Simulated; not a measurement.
**KTa: a trial structure relaxed**

Where does this trial cell of KTa go when cell and atoms are let free?

Program: an electronic-structure code. Level of theory: DFT PBE, scalar-relativistic, plane waves, PAW. These are calculated values, not measurements.

### 1 The starting structure

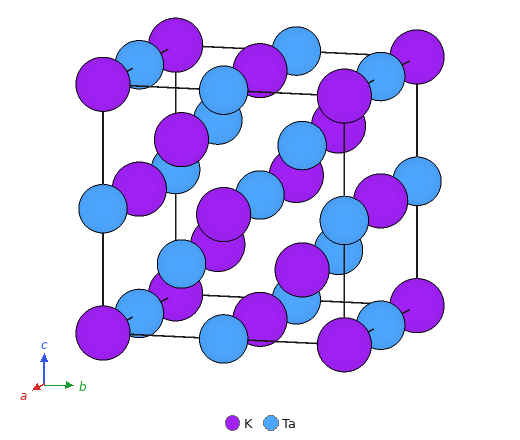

Start, viewed slightly off an axis; potassium purple, tantalum blue. Atoms on the faces are drawn again on the opposite ones. The cell drawn here is the conventional one.

As a file:

```
CELL_PARAMETERS angstrom
0.00000 4.38292 4.38292
4.38292 0.00000 4.38292
4.38292 4.38292 0.00000
ATOMIC_POSITIONS crystal
K 0.25000 0.25000 0.25000
K 0.00000 0.00000 0.00000
Ta 0.75000 0.75000 0.75000
Ta 0.50000 0.50000 0.50000
```

The cell is invented: ordered superstructure of bcc (Fd-3m, No. 227). Lengths come from tabulated atomic sizes and are only a guess.

### 2 A first look at the guess

File input.yaml:

```yaml
crystal:
  lattice:
    - [0.0, 4.38292, 4.38292]
    - [4.38292, 0.0, 4.38292]
    - [4.38292, 4.38292, 0.0]
  atoms:
    - { symbol: K, position: [0.25, 0.25, 0.25] }
    - { symbol: K, position: [0.0, 0.0, 0.0] }
    - { symbol: Ta, position: [0.75, 0.75, 0.75] }
    - { symbol: Ta, position: [0.5, 0.5, 0.5] }
basis:
  ecutwfc: 420
kpoints:
  mp_grid: { grid: [4, 4, 4] }
hamiltonian:
  xc: pbe
scf:
  occupations: { method: gaussian, width: 0.1 }
  lower_state_search: "off"
output:
  forces: true
  stress: true
  eigenvalues: true
```

Command:

```sh
$ dft run input.yaml --threads 1 --pin off --max-ram 2048MiB --backend cpu --events-out ev --progress --plain --runs-dir out
```

Output, shortened:

```text
[...]
SCF converged after 6 iterations
Free energy (F): -22929.998036 eV
[...]
E sigma→0 (E₀):  -22929.957034 eV
Entropy (-TS):   -0.082005 eV (-20.501 meV/atom)
Fermi energy:    4.986965 eV
[...]
--- Forces (eV/Å), atoms counted from 1 ---
  atom   1  K     -0.00000000    -0.00000000     0.00000000
  atom   2  K     -0.00000000     0.00000000     0.00000000
  atom   3  Ta     0.00000000     0.00000000    -0.00000000
  atom   4  Ta    -0.00000000     0.00000000    -0.00000000
[...]
--- Stress (GPa, compression-positive) ---
       -7.825882       0.000000       0.000000
        0.000000      -7.825882       0.000000
        0.000000       0.000000      -7.825882
  P = ⅓ Tr σ = -7.8259 GPa (-78.259 kbar)
--- Band table (eV; the first three rows and the last of 8) ---
  k-point 0: bands = ["-63.8049", "-63.8035", "-30.1972", "-30.1972", "-30.1972", "-30.1777", "-30.1777", "-30.1777", "-25.6828", "-25.6424", "-9.2395", "-9.2395", "-9.2395", "-9.1094", "-9.1094", "-9.1094", "1.0537", "4.6079", "4.6079", "4.7953", "4.7953", "4.7953", "5.3039", "5.3039", [...]
[...]
```

Run time: 0.7 s. Hardware: 1 thread of AMD EPYC 9R45 (Zen 5), shared host; peak memory 0.46 GiB.

The probe gives pressure -7.8 GPa, largest force 0.00 eV/Å, gap on this mesh none (metal). A cheap, loose relaxation comes first.

### 3 Rough relaxation on the coarse mesh

input.yaml, as its differences from that of step 2:

```diff
@@ -23 +23,6 @@
   eigenvalues: true
+relax:
+  adjacent_minimum: "off"
+  f_tol: 0.04
+  max_steps: 70
+  cell: { stress_tol: 0.4 }
```

Command:

```sh
$ dft run input.yaml --threads 1 --pin off --max-ram 2048MiB --backend cpu --events-out ev --progress --plain --runs-dir out
```

Output:

```text
Warning: RAYON_NUM_THREADS=1 ignored (pool sized by the plan → 1); use --threads N
Engine: dft, x86_64-unknown-linux-gnu
Pseudopotentials: kind: paw
Pseudopotential: K, paw, valence charge 9, recommended cutoff 420 eV (normal), K.paw
Pseudopotential: Ta, paw, valence charge 13, recommended cutoff 420 eV (normal), Ta.paw
Functional definition: PBE
  parameter kappa = 0.804
  parameter beta = 0.06672455060314922
  exchange = pbe_x(kappa = kappa, mu = beta*pi^2/3)
  correlation = pbe_c(beta = beta)
Crystal: 4 atoms, lattice volume = 168.392 Å³
Basis set: ecut = 420 eV, 3287 PW (Γ), exchange–correlation on 90×90×90 points (8 copies of the dense FFT grid, shifted against one another)
Bands: 27, of which v1, the nominal top of the filled ones, is band 22 counted from 1 (21 counted from 0)
Symmetry: 48 space group operations
Space group: Fd-3m (ITA 227), of the structure as read, at distance tolerance 5.5e-5 Å
k-points: 8 of 64
Non-local potential: K, projectors of the file, l = 0: 3, l = 1: 2, l = 2: 2
Non-local potential: Ta, projectors of the file, l = 0: 3, l = 1: 2, l = 2: 2, l = 3: 1
PAW form: soft (Blöchl's): semilocal exchange-correlation on the pseudo side does not see the compensation charge
PAW one-centre angular grid: K, 110 points (default); XC on 64 Gauss nodes
PAW one-centre angular grid: Ta, 590 points (default); XC on 64 Gauss nodes
Initial density: superposition of atomic densities (neutral atoms: chi_scale 0, normalization atom), corrected by the library's trained network
Initial wavefunctions: pseudopotential atomic-orbital guess
Functional: x = pbe(κ = 0.804, μ = 0.2195149727645171), c = pbe(β = 0.06672455060314922)
SCF iter   1: F=—  HF=-22930.006970 eV  |F-HF|=—  |Δ(HF+E_count)|=         —  Δρ=4.31e-3  dr2=4.76e-2  ethr=1.77e-3  ⟨swp⟩=5.9  Hψ=941  notcnv=0
preconditioner: auto → Kerker (q_TF=auto, 2.181 Å⁻¹)  [metal: Δε(μ)=0.006 eV  Ē_g=1.579 eV  σ=0.100 eV  W_gap=0.03  n_scr=26 (ndim 8)  ℏωp=9.9 eV  f_vac=0.000  D(μ)=16.35/eV (n_scr^D=180)]
SCF iter   2: F=—  HF=-22929.999190 eV  |F-HF|=—  |Δ(HF+E_count)|=   7.78e-3  Δρ=2.08e-3  dr2=9.64e-3  ethr=1.08e-4  ⟨swp⟩=1.8  Hψ=291  notcnv=0
SCF iter   3: F=—  HF=-22929.997914 eV  |F-HF|=—  |Δ(HF+E_count)|=   1.28e-3  Δρ=4.35e-4  dr2=6.31e-4  ethr=2.19e-5  ⟨swp⟩=2.0  Hψ=258  notcnv=0
SCF iter   4: F=—  HF=-22929.997942 eV  |F-HF|=—  |Δ(HF+E_count)|=   2.82e-5  Δρ=1.23e-4  dr2=7.77e-5  ethr=1.43e-6  ⟨swp⟩=2.0  Hψ=263  notcnv=0
SCF iter   5: F=—  HF=-22929.998036 eV  |F-HF|=—  |Δ(HF+E_count)|=   9.35e-5  Δρ=2.01e-5  dr2=5.20e-7  ethr=1.77e-7  ⟨swp⟩=2.0  Hψ=269  notcnv=0
SCF iter   6: F=-22929.998036 eV  HF=-22929.998036 eV  |F-HF|=1.33e-8  |Δ(HF+E_count)|=   4.04e-7  Δρ=5.88e-6  dr2=7.21e-8  ethr=2.27e-10  ⟨swp⟩=7.1  Hψ=969  notcnv=0
SCF 1 converged in 6 iterations: F = -22929.998036 eV  dr2 = 7.21e-8
relax step   1: F+E_penalty+E_count = -22929.99803637 eV  Δ(F+E_penalty+E_count) = +0.000e0 eV  max|allowed force component| = 2.530e-18 eV/Å  Δτ_max = 0.0000 Å  P = -7.826 GPa  Ω = 168.392 Å³  (6 SCF iters, dr2 threshold 1.00e-7 eV, accepted)
Crystal: 4 atoms, lattice volume = 144.945 Å³
Basis set: ecut = 420 eV, 2741 PW (Γ), exchange–correlation on 90×90×90 points (8 copies of the dense FFT grid, shifted against one another)
Initial density: handed on by an earlier stage of this run
Initial wavefunctions: those handed on with the density
iter 1 solved again at ethr=7.06e-5 eV; its pass at ethr=3.10e-3 eV (dr2=3.11e-2 eV) is discarded
SCF iter   1: F=—  HF=-22931.149712 eV  |F-HF|=—  |Δ(HF+E_count)|=         —  Δρ=3.91e-3  dr2=3.63e-2  ethr=7.06e-5  ⟨swp⟩=2.0  Hψ=1151  notcnv=0
preconditioner: auto → Kerker (q_TF=auto, 2.237 Å⁻¹)  [metal: Δε(μ)=0.010 eV  Ē_g=8.427 eV  σ=0.100 eV  W_gap=0.06  n_scr=26 (ndim 8)  ℏωp=15.1 eV  f_vac=0.000  D(μ)=15.31/eV (n_scr^D=180)]
SCF iter   2: F=—  HF=-22931.145183 eV  |F-HF|=—  |Δ(HF+E_count)|=   4.53e-3  Δρ=2.30e-3  dr2=1.13e-2  ethr=7.06e-5  ⟨swp⟩=2.0  Hψ=247  notcnv=0
SCF iter   3: F=—  HF=-22931.144153 eV  |F-HF|=—  |Δ(HF+E_count)|=   1.03e-3  Δρ=4.27e-4  dr2=2.97e-4  ethr=2.57e-5  ⟨swp⟩=2.0  Hψ=256  notcnv=0
SCF iter   4: F=—  HF=-22931.144329 eV  |F-HF|=—  |Δ(HF+E_count)|=   1.77e-4  Δρ=6.12e-5  dr2=6.00e-6  ethr=6.75e-7  ⟨swp⟩=2.4  Hψ=316  notcnv=0
SCF iter   5: F=—  HF=-22931.144333 eV  |F-HF|=—  |Δ(HF+E_count)|=   3.65e-6  Δρ=1.88e-5  dr2=1.06e-6  ethr=1.36e-8  ⟨swp⟩=2.5  Hψ=324  notcnv=0
SCF iter   6: F=-22931.144333 eV  HF=-22931.144333 eV  |F-HF|=5.22e-9  |Δ(HF+E_count)|=   3.23e-8  Δρ=4.87e-6  dr2=4.81e-8  ethr=9.09e-10  ⟨swp⟩=6.1  Hψ=858  notcnv=0
SCF 2 converged in 6 iterations: F = -22931.144333 eV  dr2 = 4.81e-8
relax step   2: F+E_penalty+E_count = -22931.14433316 eV  Δ(F+E_penalty+E_count) = -1.146e0 eV  max|allowed force component| = 1.362e-17 eV/Å  Δτ_max = 0.0000 Å  P = -7.634 GPa  Ω = 144.945 Å³  energy of the carried Pulay correction = +1.488e-3 eV  (6 SCF iters, dr2 threshold 4.00e-7 eV, accepted)
Crystal: 4 atoms, lattice volume = 123.783 Å³
Basis set: ecut = 420 eV, 2421 PW (Γ), exchange–correlation on 90×90×90 points (8 copies of the dense FFT grid, shifted against one another)
iter 1 solved again at ethr=3.27e-5 eV; its pass at ethr=3.10e-3 eV (dr2=1.44e-2 eV) is discarded
SCF iter   1: F=—  HF=-22932.065041 eV  |F-HF|=—  |Δ(HF+E_count)|=         —  Δρ=3.47e-3  dr2=1.52e-2  ethr=3.27e-5  ⟨swp⟩=2.0  Hψ=1171  notcnv=0
preconditioner: auto → Kerker (q_TF=auto, 2.296 Å⁻¹)  [metal: Δε(μ)=0.009 eV  Ē_g=8.512 eV  σ=0.100 eV  W_gap=0.05  n_scr=26 (ndim 8)  ℏωp=16.4 eV  f_vac=0.000  D(μ)=14.66/eV (n_scr^D=180)]
SCF iter   2: F=—  HF=-22932.064675 eV  |F-HF|=—  |Δ(HF+E_count)|=   3.66e-4  Δρ=2.23e-3  dr2=7.13e-3  ethr=3.27e-5  ⟨swp⟩=1.0  Hψ=216  notcnv=0
SCF iter   3: F=—  HF=-22932.064228 eV  |F-HF|=—  |Δ(HF+E_count)|=   4.47e-4  Δρ=3.10e-4  dr2=2.27e-4  ethr=1.62e-5  ⟨swp⟩=2.0  Hψ=257  notcnv=0
SCF iter   4: F=—  HF=-22932.064296 eV  |F-HF|=—  |Δ(HF+E_count)|=   6.83e-5  Δρ=1.01e-4  dr2=1.97e-5  ethr=5.16e-7  ⟨swp⟩=2.0  Hψ=267  notcnv=0
SCF iter   5: F=—  HF=-22932.064295 eV  |F-HF|=—  |Δ(HF+E_count)|=   8.92e-7  Δρ=2.31e-5  dr2=7.05e-7  ethr=4.48e-8  ⟨swp⟩=2.5  Hψ=350  notcnv=0
SCF iter   6: F=-22932.064296 eV  HF=-22932.064296 eV  |F-HF|=1.21e-9  |Δ(HF+E_count)|=   1.48e-7  Δρ=5.48e-6  dr2=4.63e-8  ethr=9.09e-10  ⟨swp⟩=5.4  Hψ=851  notcnv=0
SCF 3 converged in 6 iterations: F = -22932.064296 eV  dr2 = 4.63e-8
relax step   3: F+E_penalty+E_count = -22932.06429565 eV  Δ(F+E_penalty+E_count) = -9.200e-1 eV  max|allowed force component| = 1.619e-17 eV/Å  Δτ_max = 0.0000 Å  P = -5.908 GPa  Ω = 123.783 Å³  energy of the carried Pulay correction = +3.037e-3 eV  (6 SCF iters, dr2 threshold 4.00e-7 eV, accepted)
Crystal: 4 atoms, lattice volume = 104.788 Å³
Basis set: ecut = 420 eV, 2085 PW (Γ), exchange–correlation on 90×90×90 points (8 copies of the dense FFT grid, shifted against one another)
iter 1 solved again at ethr=1.24e-4 eV; its pass at ethr=3.10e-3 eV (dr2=5.43e-2 eV) is discarded
SCF iter   1: F=—  HF=-22932.555002 eV  |F-HF|=—  |Δ(HF+E_count)|=         —  Δρ=4.87e-3  dr2=5.16e-2  ethr=1.24e-4  ⟨swp⟩=1.2  Hψ=1115  notcnv=0
preconditioner: auto → Kerker (q_TF=auto, 2.361 Å⁻¹)  [metal: Δε(μ)=0.076 eV  Ē_g=8.873 eV  σ=0.100 eV  W_gap=0.37  n_scr=14 (ndim 8)  ℏωp=17.8 eV  f_vac=0.000  D(μ)=12.17/eV (n_scr^D=168)]
SCF iter   2: F=—  HF=-22932.549640 eV  |F-HF|=—  |Δ(HF+E_count)|=   5.36e-3  Δρ=3.06e-3  dr2=2.32e-2  ethr=1.17e-4  ⟨swp⟩=1.0  Hψ=216  notcnv=0
SCF iter   3: F=—  HF=-22932.544468 eV  |F-HF|=—  |Δ(HF+E_count)|=   5.17e-3  Δρ=7.03e-4  dr2=6.27e-4  ethr=5.26e-5  ⟨swp⟩=2.0  Hψ=267  notcnv=0
SCF iter   4: F=—  HF=-22932.544420 eV  |F-HF|=—  |Δ(HF+E_count)|=   4.87e-5  Δρ=1.89e-4  dr2=4.36e-5  ethr=1.43e-6  ⟨swp⟩=2.4  Hψ=280  notcnv=0
SCF iter   5: F=—  HF=-22932.544509 eV  |F-HF|=—  |Δ(HF+E_count)|=   8.98e-5  Δρ=2.93e-5  dr2=8.09e-7  ethr=9.92e-8  ⟨swp⟩=2.4  Hψ=320  notcnv=0
SCF iter   6: F=-22932.544510 eV  HF=-22932.544510 eV  |F-HF|=2.03e-8  |Δ(HF+E_count)|=   4.84e-7  Δρ=5.63e-6  dr2=2.71e-8  ethr=9.09e-10  ⟨swp⟩=6.0  Hψ=878  notcnv=0
SCF 4 converged in 6 iterations: F = -22932.544510 eV  dr2 = 2.71e-8
relax step   4: F+E_penalty+E_count = -22932.54450991 eV  Δ(F+E_penalty+E_count) = -4.802e-1 eV  max|allowed force component| = 9.541e-18 eV/Å  Δτ_max = 0.0000 Å  P = -1.506 GPa  Ω = 104.788 Å³  energy of the carried Pulay correction = +4.631e-3 eV  (6 SCF iters, dr2 threshold 4.00e-7 eV, accepted)
Crystal: 4 atoms, lattice volume = 100.271 Å³
Basis set: ecut = 420 eV, 1917 PW (Γ), exchange–correlation on 90×90×90 points (8 copies of the dense FFT grid, shifted against one another)
iter 1 solved again at ethr=1.60e-5 eV; its pass at ethr=3.10e-3 eV (dr2=7.03e-3 eV) is discarded
SCF iter   1: F=—  HF=-22932.564700 eV  |F-HF|=—  |Δ(HF+E_count)|=         —  Δρ=1.60e-3  dr2=6.78e-3  ethr=1.60e-5  ⟨swp⟩=1.1  Hψ=1093  notcnv=0
preconditioner: auto → Kerker (q_TF=auto, 2.378 Å⁻¹)  [metal: Δε(μ)=0.035 eV  Ē_g=8.872 eV  σ=0.100 eV  W_gap=0.19  n_scr=14 (ndim 8)  ℏωp=18.2 eV  f_vac=0.000  D(μ)=11.27/eV (n_scr^D=168)]
SCF iter   2: F=—  HF=-22932.563798 eV  |F-HF|=—  |Δ(HF+E_count)|=   9.02e-4  Δρ=9.86e-4  dr2=2.91e-3  ethr=1.54e-5  ⟨swp⟩=1.0  Hψ=216  notcnv=0
SCF iter   3: F=—  HF=-22932.563058 eV  |F-HF|=—  |Δ(HF+E_count)|=   7.40e-4  Δρ=2.51e-4  dr2=8.80e-5  ethr=6.62e-6  ⟨swp⟩=2.0  Hψ=267  notcnv=0
SCF iter   4: F=—  HF=-22932.563124 eV  |F-HF|=—  |Δ(HF+E_count)|=   6.58e-5  Δρ=6.54e-5  dr2=4.43e-6  ethr=2.00e-7  ⟨swp⟩=2.1  Hψ=277  notcnv=0
iter 5 did not close the SCF: its close was put off for the readings that it lacked (scf_convergence_deferred on its scf_iter line)
SCF iter   5: F=-22932.563125 eV  HF=-22932.563125 eV  |F-HF|=4.01e-8  |Δ(HF+E_count)|=   1.11e-6  Δρ=8.64e-6  dr2=6.16e-8  ethr=1.01e-8  ⟨swp⟩=2.2  Hψ=297  notcnv=0
SCF iter   6: F=-22932.563125 eV  HF=-22932.563125 eV  |F-HF|=1.94e-9  |Δ(HF+E_count)|=   4.68e-8  Δρ=1.75e-6  dr2=2.26e-9  ethr=1.40e-10  ⟨swp⟩=2.9  Hψ=830  notcnv=0
SCF 5 converged in 6 iterations: F = -22932.563125 eV  dr2 = 2.26e-9
relax step   5: F+E_penalty+E_count = -22932.56312526 eV  Δ(F+E_penalty+E_count) = -1.862e-2 eV  max|allowed force component| = 1.055e-17 eV/Å  Δτ_max = 0.0000 Å  P = +0.281 GPa  Ω = 100.271 Å³  energy of the carried Pulay correction = +5.043e-3 eV  (6 SCF iters, dr2 threshold 4.00e-7 eV, accepted)
Basis set: ecut = 420 eV, 1917 PW (Γ), exchange–correlation on 72×72×72 points (8 copies of the dense FFT grid, shifted against one another)
Initial wavefunctions: pseudopotential atomic-orbital guess (no wavefunctions were taken with the density)
iter 1 solved again at ethr=3.84e-8 eV; its pass at ethr=3.10e-3 eV (dr2=1.69e-5 eV) is discarded
SCF iter   1: F=—  HF=-22932.561378 eV  |F-HF|=—  |Δ(HF+E_count)|=         —  Δρ=1.58e-4  dr2=2.56e-6  ethr=3.84e-8  ⟨swp⟩=3.0  Hψ=1551  notcnv=0
preconditioner: auto → Kerker (q_TF=auto, 2.378 Å⁻¹)  [metal: Δε(μ)=0.036 eV  Ē_g=8.910 eV  σ=0.100 eV  W_gap=0.20  n_scr=14 (ndim 8)  ℏωp=18.2 eV  f_vac=0.000  D(μ)=11.26/eV (n_scr^D=168)]
SCF iter   2: F=—  HF=-22932.561383 eV  |F-HF|=—  |Δ(HF+E_count)|=   5.49e-6  Δρ=8.27e-5  dr2=6.92e-7  ethr=5.81e-9  ⟨swp⟩=1.0  Hψ=216  notcnv=0
SCF iter   3: F=—  HF=-22932.561386 eV  |F-HF|=—  |Δ(HF+E_count)|=   2.63e-6  Δρ=2.62e-6  dr2=2.99e-9  ethr=1.57e-9  ⟨swp⟩=2.0  Hψ=306  notcnv=0
iter 4 did not close the SCF: its close was put off for the readings that it lacked (scf_convergence_deferred on its scf_iter line)
SCF iter   4: F=-22932.561386 eV  HF=-22932.561386 eV  |F-HF|=4.37e-11  |Δ(HF+E_count)|=  8.15e-10  Δρ=4.17e-7  dr2=1.58e-10  ethr=6.79e-12  ⟨swp⟩=2.0  Hψ=331  notcnv=0
iter 5 did not close the SCF: its close was put off for the readings that it lacked (scf_convergence_deferred on its scf_iter line)
SCF iter   5: F=-22932.561386 eV  HF=-22932.561386 eV  |F-HF|=1.09e-11  |Δ(HF+E_count)|=  5.46e-11  Δρ=9.72e-8  dr2=9.93e-12  ethr=1.00e-12  ⟨swp⟩=1.0  Hψ=216  notcnv=0
SCF iter   6: F=-22932.561386 eV  HF=-22932.561386 eV  |F-HF|=7.28e-12  |Δ(HF+E_count)|=  7.28e-12  Δρ=1.56e-8  dr2=3.41e-13  ethr=1.00e-12  ⟨swp⟩=1.9  Hψ=486  notcnv=0
SCF 6 converged in 6 iterations: F = -22932.561386 eV  dr2 = 3.41e-13
relax step   6: F+E_penalty+E_count = -22932.56138597 eV  Δ(F+E_penalty+E_count) = +1.739e-3 eV  max|allowed force component| = 1.850e-17 eV/Å  Δτ_max = 0.0000 Å  P = +0.269 GPa  Ω = 100.271 Å³  stress off target by 2.69e-1 GPa  SCF on the basis re-selected at this cell (its energy is not comparable with the rows above)  (6 SCF iters)
basis re-selected at this cell: Δ(F+E_penalty+E_count) = +1.739e-3 eV, ΔP = -0.012 GPa vs the last step (what re-selecting the basis moved, of the pressure what is left beyond the Pulay correction that the steps carried, after the strain that the cell walked since its last selection, with what the two solves' SCF thresholds leave and, on support functions, any second-order correction that the steps lacked; it is no measure of the basis error at this ecutwfc). The dense FFT grid was sized anew with the basis: this SCF ran on 36×36×36 points, the steps before it on 45×45×45, so part of this shift can come from that change (see relax.cell in the input reference). This SCF's stress stands 2.69e-1 GPa from its target on what of the cell is left free (relax.cell.stress_tol is 4.00e-1 GPa) and its largest allowed force component is 1.85e-17 eV/Å (relax.f_tol is 4.00e-2 eV/Å): within both
SCF converged after 6 iterations
Free energy (F): -22932.561386 eV
Harris-Foulkes:  -22932.561386 eV  (|F-HF|=7.28e-12)
Internal energy: -22932.505113 eV  (E = F + TS)
E sigma→0 (E₀):  -22932.533249 eV
Entropy (-TS):   -0.056273 eV (-14.068 meV/atom)
Fermi energy:    10.335632 eV
--- Per-component energies (eV) ---
  E_band       = -530.577925
  E_kinetic    = 1235.871555
  E_local      = -2536.626395  (includes V_loc(G=0)·N_el)
  E_nonlocal   = 57.084937
  E_hartree    = 863.185908
  E_xc         = -702.417182
  E_vxc        = -731.664591  (∫ρ·V_xc dr)
  E_paw        = -18355.767576  (= ΣΔE_a)
  E_vpaw       = -281.615553  (= ΣTr[D̂ρ^β])
  E_aug_tail   = 0.000301  (compensation charges beyond the density's cutoff)
  E_ewald      = -3493.836661
  E_smearing   = -0.056273  (= −TS)
  E_closure    = -0.000000  (closes the sum)
  Σ components = -22932.561386   (vs F -22932.561386, Δ=0.00e0)
--- Forces (eV/Å), atoms counted from 1 ---
  atom   1  K      0.00000000    -0.00000000    -0.00000000
  atom   2  K     -0.00000000     0.00000000    -0.00000000
  atom   3  Ta    -0.00000000     0.00000000    -0.00000000
  atom   4  Ta     0.00000000    -0.00000000     0.00000000
  max |Σ_I F_I| component: 9.25e-18 eV/Å
--- Stress (GPa, compression-positive) ---
        0.268752      -0.000000      -0.000000
       -0.000000       0.268752      -0.000000
       -0.000000      -0.000000       0.268752
  P = ⅓ Tr σ = 0.2688 GPa (2.688 kbar)
--- Band table (eV; the first three rows and the last of 8) ---
  k-point 0: bands = ["-57.4004", "-57.3777", "-23.9290", "-23.9290", "-23.9290", "-23.7883", "-23.7883", "-23.7883", "-20.2155", "-19.9457", "-3.9509", "-3.9509", "-3.9509", "-3.4740", "-3.4740", "-3.4740", "5.3846", "9.1039", "9.1039", "10.0929", "10.0929", "10.0929", "10.9414", "10.9414", "10.9414", "13.2885", "13.2885"]
  k-point 1: bands = ["-57.3981", "-57.3801", "-23.9361", "-23.9361", "-23.9265", "-23.7936", "-23.7812", "-23.7812", "-20.1845", "-19.9737", "-3.9965", "-3.9965", "-3.9911", "-3.4626", "-3.4270", "-3.4270", "6.0808", "9.4887", "9.4887", "9.5754", "10.0400", "10.0400", "10.4607", "11.0034", "11.0034", "12.9643", "12.9643"]
  k-point 2: bands = ["-57.3947", "-57.3834", "-23.9426", "-23.9426", "-23.9250", "-23.7978", "-23.7747", "-23.7747", "-20.1424", "-20.0128", "-4.0454", "-4.0359", "-4.0359", "-3.4313", "-3.3863", "-3.3863", "7.2057", "8.7407", "9.9435", "10.0059", "10.0059", "10.0091", "10.0091", "11.1208", "11.1208", "12.2029", "12.2029"]
  k-point 7: bands = ["-57.3891", "-57.3891", "-23.9579", "-23.9579", "-23.8596", "-23.8596", "-23.7620", "-23.7620", "-20.0772", "-20.0772", "-4.1279", "-4.1279", "-3.7182", "-3.7182", "-3.3078", "-3.3078", "7.9531", "7.9531", "9.4165", "9.4165", "10.3729", "10.3729", "10.7552", "10.7552", "12.1384", "12.1384", "12.4023"]
--- Relaxed structure (5 steps of the walk, 5 accepted, 1 SCFs on fresh bases) ---
  F+E_penalty+E_count = -22932.56138597 eV   max|allowed force component| = 1.850e-17 eV/Å   (the final SCF, on the basis selected at the relaxed cell)
  cell:  # Å, volume = 100.2706 Å³
    - [2.975219644266521e-33, 3.6873512510760356, 3.6873512510760356]
    - [3.6873512510760356, 2.2801789165371952e-33, 3.6873512510760356]
    - [3.6873512510760356, 3.6873512510760356, 1.9306683093393444e-33]
  atoms:
    - { symbol: K, position: [0.25000000000000006, 0.25000000000000006, 0.25000000000000006] }
    - { symbol: K, position: [8.339197996214322e-36, 4.0408635230369555e-35, -4.518615174964157e-35] }
    - { symbol: Ta, position: [0.7500000000000001, 0.7500000000000001, 0.7500000000000001] }
    - { symbol: Ta, position: [0.5000000000000001, 0.5000000000000001, 0.5000000000000001] }
```

Run time: 4.2 s. Hardware: 1 thread of AMD EPYC 9R45 (Zen 5), shared host; peak memory 0.48 GiB.

The steps of the relaxation:

```
step  E - E(step 1) (eV/cell)  largest force component (eV/Å)  pressure (GPa)  volume (Å³)
   1                   0.0000                          0.0000           -7.83       168.39
   2                  -1.1463                          0.0000           -7.63       144.95
   3                  -2.0663                          0.0000           -5.91       123.78
   4                  -2.5465                          0.0000           -1.51       104.79
   5                  -2.5651                          0.0000            0.28       100.27
   6                  -2.5634                          0.0000            0.27       100.27
```

Step 1 is the start. Step 6 repeats the geometry before it on a plane-wave basis chosen anew for that cell, so its energy need not be comparable with the rows above.

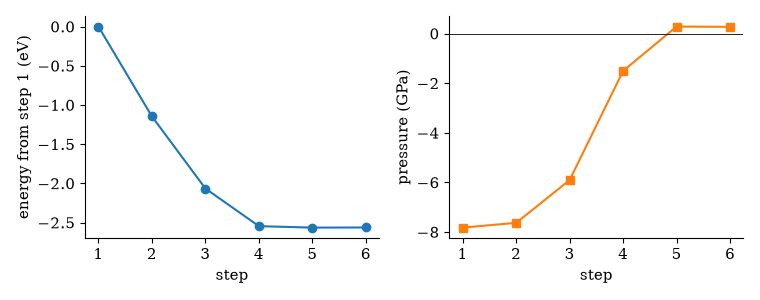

Energy and pressure along the relaxation.

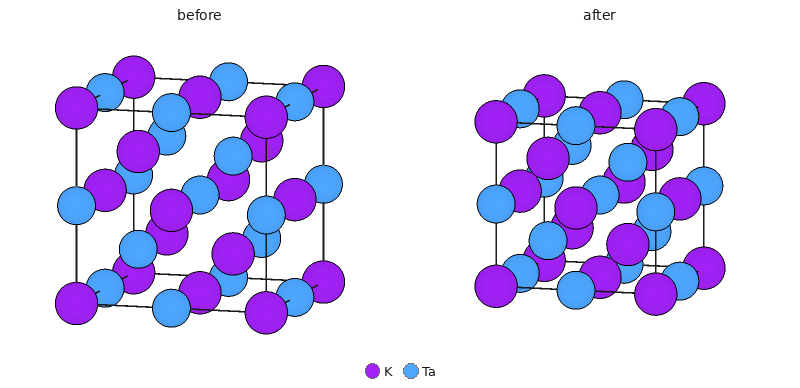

Before and after, at one scale.

Lengths and angles in the start's conventional setting:

|  | before | after | change |
| --- | --- | --- | --- |
| a (Å) | 8.766 | 7.375 | -15.9 % |
| b (Å) | 8.766 | 7.375 | -15.9 % |
| c (Å) | 8.766 | 7.375 | -15.9 % |
| volume (Å³/atom) | 42.10 | 25.07 | -40.5 % |
| shortest distance (Å) | 3.796 | 3.193 | -15.9 % |
| space group (0.01 Å) | Fd-3m | Fd-3m | same |

Forces and stress were held to the start's 48 operations: a distortion of lower symmetry was not tested.

(Part 1 of 2 ends here.)
